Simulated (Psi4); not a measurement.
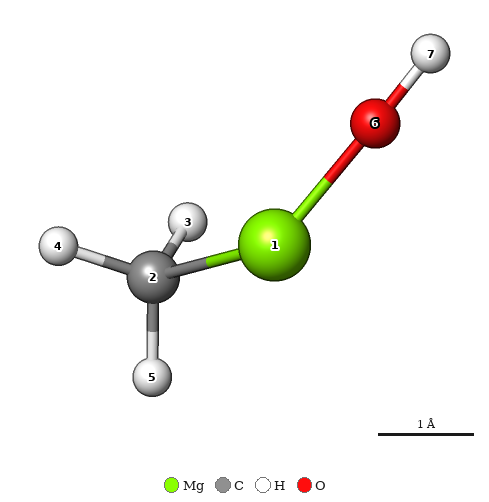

**Figure 1.** The input geometry (ball-and-stick view, seen at a tilt; atoms are numbered from 1 in the order of the input). Sticks mark near contacts. Bond lengths as drawn: C–H 1.08 Å, C–Mg 2.07 Å, H–O 0.95 Å and Mg–O 1.69 Å.

# Run report: CH4MgO, excited-state calculation

The run: excited-state calculation of CH4MgO (MgMe(OH)), SMILES [CH3][Mg][OH]. Method and program: TDDFT (PBE)/aug-cc-pVDZ, RKS (Psi4 1.11).

The geometry comes from this level: GFN2-xTB.

**Input file (job.inp)**
```python
memory 1600 MB

molecule m {
  0 1
  Mg    -0.631570     0.315190    -0.766610
  C     -0.119410     0.091970     1.224780
  H      0.955530    -0.028010     1.277280
  H     -0.604080    -0.790690     1.624220
  H     -0.422580     0.965470     1.789360
  O      0.168850    -0.141090    -2.189090
  H      0.653260    -0.412820    -2.959940
  symmetry c1
}

set basis aug-cc-pVDZ
set puream true
set scf_type pk
set dft_radial_points 15
set dft_spherical_points 26
set save_jk true

from psi4.driver.procrouting.response.scf_response import tdscf_excitations
e_tot, wfn = energy("pbe", return_wfn=True)
states = tdscf_excitations(wfn, states=4, tda=False)
```

Run as:
```bash
psi4 -i job.inp -o job.out -n 1
```

**What the program printed**
```
Psi4 1.11 release

   => Loading Basis Set <=

    Name: AUG-CC-PVDZ
    Role: ORBITAL
    Keyword: BASIS

         ---------------------------------------------------------
                                   SCF
                              RKS Reference
                        1 Threads,   1525 MiB Core
         ---------------------------------------------------------

  ==> Geometry <==

    Molecular point group: c1
    Full point group: C1

    Geometry (in Angstrom), charge = 0, multiplicity = 1:

       Center              X                  Y                   Z               Mass
    ------------   -----------------  -----------------  -----------------  -----------------
         MG          -0.394229738262     0.205593620120    -0.106748781013    23.985041697000
         C            0.117930261738    -0.017626379880     1.884641218987    12.000000000000
         H            1.192870261738    -0.137606379880     1.937141218987     1.007825032230
         H           -0.366739738262    -0.900286379880     2.284081218987     1.007825032230
         H           -0.185239738262     0.855873620120     2.449221218987     1.007825032230
         O            0.406190261738    -0.250686379880    -1.529228781013    15.994914619570
         H            0.890600261738    -0.522416379880    -2.300078781013     1.007825032230

  Running in c1 symmetry.

  Rotational constants: A =      1.42840  B =      0.16318  C =      0.15059 [cm^-1]
  Rotational constants: A =  42822.32677  B =   4892.04477  C =   4514.50769 [MHz]
  Nuclear repulsion =   83.942061184554177

  Charge       = 0
  Multiplicity = 1
  Electrons    = 30
  Nalpha       = 15
  Nbeta        = 15

  ==> Algorithm <==

  SCF Algorithm Type is PK.
  DIIS enabled.
  MOM disabled.
  Fractional occupation disabled.
  Guess Type is SAD.
  Energy threshold   = 1.00e-06
  Density threshold  = 1.00e-06
  Integral threshold = 1.00e-12

  ==> Primary Basis <==

  Basis Set: AUG-CC-PVDZ
    Blend: AUG-CC-PVDZ
    Number of shells: 49
    Number of basis functions: 109
    Number of Cartesian functions: 115
    Spherical Harmonics?: true
    Max angular momentum: 2

  ==> DFT Potential <==

   => LibXC <=

    Version 7.1.2

   => Composite Functional: PBE <=

    PBE GGA Exchange-Correlation Functional

    Deriv               =              1
    GGA                 =           TRUE
    Meta                =          FALSE

    Exchange Hybrid     =          FALSE
    MP2 Hybrid          =          FALSE

   => Exchange Functionals <=

    1.0000     XC_GGA_X_PBE

   => Correlation Functionals <=

    1.0000     XC_GGA_C_PBE

   => LibXC Density Thresholds  <==

    XC_GGA_C_PBE:  1.00E-12
    XC_GGA_X_PBE:  1.00E-15

   => Molecular Quadrature <=

    Radial Scheme          =       TREUTLER
    Pruning Scheme         =           NONE
    Nuclear Scheme         =       TREUTLER

    Blocking Scheme        =         OCTREE
    BS radius alpha        =              1
    Pruning alpha          =              1
    Radial Points          =             15
    Spherical Points       =             26
    Total Points           =           2699
    Total Blocks           =             36
    Max Points             =            177
    Max Functions          =            109
    Weights Tolerance      =       1.00E-15

  ==> Integral Setup <==

  Using in-core PK algorithm.
   Calculation information:
      Number of atoms:                   7
      Number of AO shells:              49
      Number of primitives:            136
      Number of atomic orbitals:       115
      Number of basis functions:       109

      Integral cutoff                 1.00e-12
      Number of threads:                 1

  Performing in-core PK
  Using 35946020 doubles for integral storage.
  We computed 740597 shell quartets total.
  Whereas there are 750925 unique shell quartets.

  ==> DiskJK: Disk-Based J/K Matrices <==

    J tasked:                  Yes
    K tasked:                   No
    wK tasked:                  No
    Memory [MiB]:             1136
    Schwarz Cutoff:          1E-12

  Cached 100.0% of DFT collocation blocks in 0.008 [GiB].

  Minimum eigenvalue in the overlap matrix is 2.1338065279E-04.
  Reciprocal condition number of the overlap matrix is 2.2323713982E-05.
    Using symmetric orthogonalization.

  ==> Pre-Iterations <==

  SCF Guess: Superposition of Atomic Densities via on-the-fly atomic UHF (no occupation information).

   -------------------------
    Irrep   Nso     Nmo
   -------------------------
     A        109     109
   -------------------------
    Total     109     109
   -------------------------

  ==> Iterations <==

                        Total Energy        Delta E     RMS |[F,P]|

   @RKS iter SAD:  -314.69200772377792   -3.14692e+02   0.00000e+00
   @RKS iter   1:  -314.63614534445827    5.58624e-02   1.27181e-02 DIIS/ADIIS
   @RKS iter   2:  -308.30169758688481    6.33445e+00   2.52621e-02 DIIS/ADIIS
   @RKS iter   3:  -315.30007788257541   -6.99838e+00   6.04130e-03 DIIS/ADIIS
   @RKS iter   4:  -315.39652978482906   -9.64519e-02   5.12921e-03 DIIS/ADIIS
   @RKS iter   5:  -315.55389541115949   -1.57366e-01   5.47897e-04 DIIS/ADIIS
   @RKS iter   6:  -315.55600432480907   -2.10891e-03   1.75275e-04 DIIS/ADIIS
   @RKS iter   7:  -315.55620951661314   -2.05192e-04   3.11571e-05 DIIS
   @RKS iter   8:  -315.55621757590956   -8.05930e-06   8.63671e-06 DIIS
   @RKS iter   9:  -315.55621821583185   -6.39922e-07   1.20654e-06 DIIS
   @RKS iter  10:  -315.55621822546658   -9.63473e-09   2.35037e-07 DIIS
  Energy and wave function converged.

  ==> Post-Iterations <==

   Electrons on quadrature grid:
      Ntotal   =   30.0404712889 ; deviation = 4.047e-02

    Orbital Energies [Eh]
    ---------------------

    Doubly Occupied:

       1A    -46.167695     2A    -18.704897     3A     -9.852241
       4A     -2.905808     5A     -1.704673     6A     -1.704542
       7A     -1.698501     8A     -0.828470     9A     -0.586180
      10A     -0.391977    11A     -0.334830    12A     -0.327720
      13A     -0.238547    14A     -0.220814    15A     -0.210844

    Virtual:

      16A     -0.079360    17A     -0.010977    18A     -0.007750
      19A     -0.002611    20A      0.013430    21A      0.027404
      22A      0.033936    23A      0.040062    24A      0.043015
      25A      0.046322    26A      0.052372    27A      0.067945
      28A      0.083746    29A      0.094855    30A      0.105581
      31A      0.127660    32A      0.138422    33A      0.141070
      34A      0.144618    35A      0.149738    36A      0.153693
      37A      0.165126    38A      0.168017    39A      0.184275
      40A      0.191343    41A      0.205944    42A      0.224069
      43A      0.236332    44A      0.266368    45A      0.290491
      46A      0.301381    47A      0.324453    48A      0.329526
      49A      0.340308    50A      0.353572    51A      0.386311
      52A      0.398477    53A      0.413412    54A      0.421964
      55A      0.434285    56A      0.435871    57A      0.459920
      58A      0.469725    59A      0.477612    60A      0.499173
      61A      0.522538    62A      0.525099    63A      0.562968
      64A      0.569568    65A      0.597442    66A      0.600905
      67A      0.698495    68A      0.716145    69A      0.737981
      70A      0.768236    71A      0.815602    72A      0.824814
      73A      0.850053    74A      0.874645    75A      0.884704
      76A      0.925254    77A      1.050363    78A      1.066118
      79A      1.150760    80A      1.159657    81A      1.214104
      82A      1.266066    83A      1.313271    84A      1.445190
      85A      1.508737    86A      1.525789    87A      1.585214
      88A      1.748036    89A      1.752404    90A      1.842275
      91A      1.847031    92A      1.896695    93A      1.906420
      94A      1.943960    95A      1.974138    96A      1.998266
      97A      2.196679    98A      2.216828    99A      2.219518
     100A      2.413214   101A      2.495817   102A      2.573958
     103A      2.591011   104A      2.641473   105A      3.176905
     106A      3.204705   107A      3.360352   108A      3.383337
     109A      3.857369

    Final Occupation by Irrep:
              A
    DOCC [    15 ]
    NA   [    15 ]
    NB   [    15 ]

  @RKS Final Energy:  -315.55621822546658

   => Energetics <=

    Nuclear Repulsion Energy =             83.9420611845541771
    One-Electron Energy =                -604.5881669381107031
    Two-Electron Energy =                 236.8892014314011760
    DFT Exchange-Correlation Energy =     -31.7993139033111873
    Empirical Dispersion Energy =           0.0000000000000000
    VV10 Nonlocal Energy =                  0.0000000000000000
    Total Energy =                       -315.5562182254665800

Computation Completed

Properties will be evaluated at   0.000000,   0.000000,   0.000000 [a0]

Properties computed using the SCF density matrix

 Multipole Moments:

 ------------------------------------------------------------------------------------
     Multipole            Electronic (a.u.)      Nuclear  (a.u.)        Total (a.u.)
 ------------------------------------------------------------------------------------

 L = 1.  Multiply by 2.5417464519 to convert [e a0] to [Debye]
 Dipole X            :         -2.2430318            1.4321060           -0.8109258
 Dipole Y            :          1.1133141           -0.6586856            0.4546285
 Dipole Z            :         -4.2757271            4.0882270           -0.1875001
 Magnitude           :                                                    0.9483902

 ------------------------------------------------------------------------------------

	total time  =          6 seconds =       0.10 minutes

******************************************************************************************
**********                               WARNING                                **********
**********       The names of excited state variables changed between 1.5       **********
**********     and 1.6. For a quick solution, remove the symmetry specifier     **********
**********   from the variable name. For full details, see 'Notes on Psivars'   **********
**********                        in the documentation.                         **********
******************************************************************************************

         ---------------------------------------------------------
                         TDSCF excitation energies
         ---------------------------------------------------------

  ==> Options <==

     Residual threshold  : 1.0000e-04
     Initial guess       : denominators
     Reference           : RHF
     Solver type         : RPA (Hamiltonian)

  ==> Requested Excitations <==

      4 singlet states with A symmetry

  ==> Seeking the lowest 4 singlet states with A symmetry

                        Generalized Hamiltonian Solver

  ==> Options <==

    Max number of iterations        = 60
    Eigenvector tolerance           = 1.0000e-04
    Max number of expansion vectors = 800

  => Iterations <=
                              Max[D[value]]     Max[|R|]   # vectors
  HamiltonianSolver iter   1:   2.02982e-01  1.70448e-01     16
  HamiltonianSolver iter   2:   8.95759e-03  5.39902e-02     20
  HamiltonianSolver iter   3:   7.48493e-04  1.85004e-02     28
  HamiltonianSolver iter   4:   5.39252e-05  5.61390e-03     36
  HamiltonianSolver iter   5:   5.11021e-06  2.57012e-03     44
  HamiltonianSolver iter   6:   8.40157e-07  1.24733e-03     52
  HamiltonianSolver iter   7:   2.01994e-07  5.74069e-04     58
  HamiltonianSolver iter   8:   3.79596e-08  2.82226e-04     64
  HamiltonianSolver iter   9:   7.81243e-09  1.37518e-04     66
  HamiltonianSolver iter  10:   1.57448e-09  7.13909e-05     68      Converged

******************************************************************************************
**********                               WARNING                                **********
**********  Length-gauge rotatory strengths are **NOT** gauge-origin invariant  **********
******************************************************************************************

                                    Excitation Energy         Total Energy        Oscillator Strength             Rotatory Strength
     #   Sym: GS->ES (Trans)        au              eV              au          au (length)    au (velocity)    au (length)    au (velocity)
    ---- -------------------- --------------- --------------- --------------- --------------- --------------- --------------- ---------------
     1        A->A (1 A)       0.14267         3.88237        -315.41354       0.0135          0.0138          0.0003          0.0002
     2        A->A (1 A)       0.15507         4.21977        -315.40114       0.2007          0.2049         -0.0011         -0.0010
     3        A->A (1 A)       0.16473         4.48242        -315.39149       0.0325          0.0346          0.0010          0.0011
     4        A->A (1 A)       0.20077         5.46323        -315.35545       0.0554          0.0571         -0.0030         -0.0033

Contributing excitations and de-excitations
Only contributions with abs(coeff) > 1.00e-01 will be printed:

Excited State    1 (1 A):   0.14267 au   319.35 nm f = 0.0135
  Sums of squares: Xssq =  1.000206e+00; Yssq =  2.061323e-04; Xssq - Yssq =  1.000000e+00
     14a  ->  16a    -0.999348 (99.870%)

Excited State    2 (1 A):   0.15507 au   293.82 nm f = 0.2007
  Sums of squares: Xssq =  1.009972e+00; Yssq =  9.971911e-03; Xssq - Yssq =  1.000000e+00
     13a  ->  16a    -0.294051 ( 8.647%)
     15a  ->  16a     0.941087 (88.565%)
     15a  ->  20a     0.114380 ( 1.308%)

Excited State    3 (1 A):   0.16473 au   276.60 nm f = 0.0325
  Sums of squares: Xssq =  1.002796e+00; Yssq =  2.795625e-03; Xssq - Yssq =  1.000000e+00
     13a  ->  16a    -0.946475 (89.582%)
     14a  ->  17a    -0.104394 ( 1.090%)
     15a  ->  16a    -0.284722 ( 8.107%)

Excited State    4 (1 A):   0.20077 au   226.94 nm f = 0.0554
  Sums of squares: Xssq =  1.000576e+00; Yssq =  5.758696e-04; Xssq - Yssq =  1.000000e+00
     14a  ->  18a    -0.106258 ( 1.129%)
     15a  ->  17a    -0.990067 (98.023%)

******************************************************************************************
**********                               WARNING                                **********
**********       The names of excited state variables changed between 1.5       **********
**********     and 1.6. For a quick solution, remove the symmetry specifier     **********
**********   from the variable name. For full details, see 'Notes on Psivars'   **********
**********                        in the documentation.                         **********
******************************************************************************************

    Psi4 run time: 0:00:11.78
```

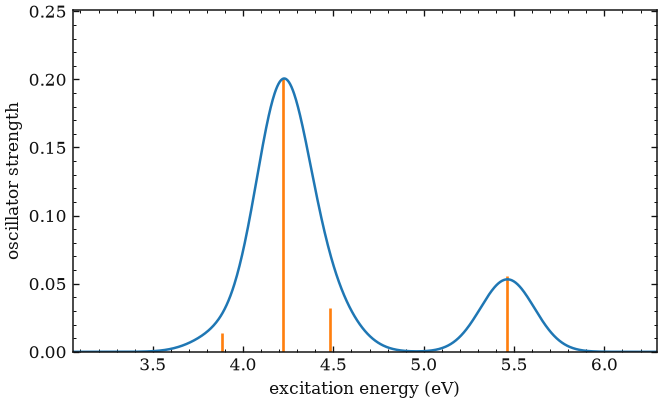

**Figure 2.** Computed excitations as sticks (degenerate states added up, dark ones marked on the axis), with a Gaussian envelope of 0.35 eV full width at half maximum, scaled to the tallest. Of the 4 states the lowest lies at 3.88 eV (f = 0.013); the strongest line is at 4.22 eV, or 294 nm (f = 0.201).

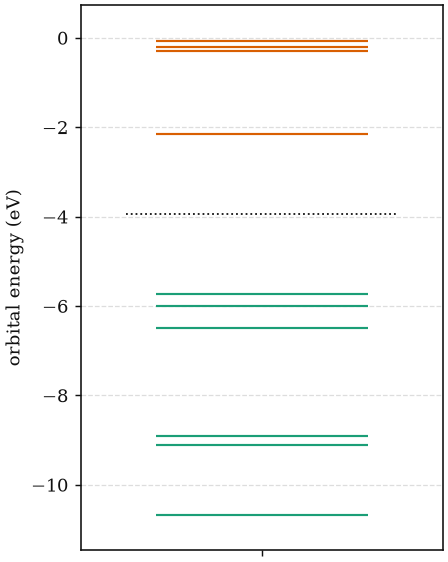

**Figure 3.** Orbital energies near the frontier; the dotted line parts filled from empty levels, and levels within 0.02 eV of each other stand side by side. Highest filled −5.74 eV, lowest empty −2.16 eV, 3.58 eV apart.

**Summary**

```tsv
quantity	value
outcome	converged
total energy	−315.556218 hartree
basis functions	109
HOMO	−5.74 eV
LUMO	−2.16 eV
dipole moment	2.41 D
lowest excitation	3.88 eV
hardware	1 thread of AMD EPYC (Zen 3), 64 GiB of memory available, shared host
wall time	14 s
peak memory	0.59 GiB
```

These settings are looser than, or depart from, a standard set-up, so the numbers are not reference values for this system.
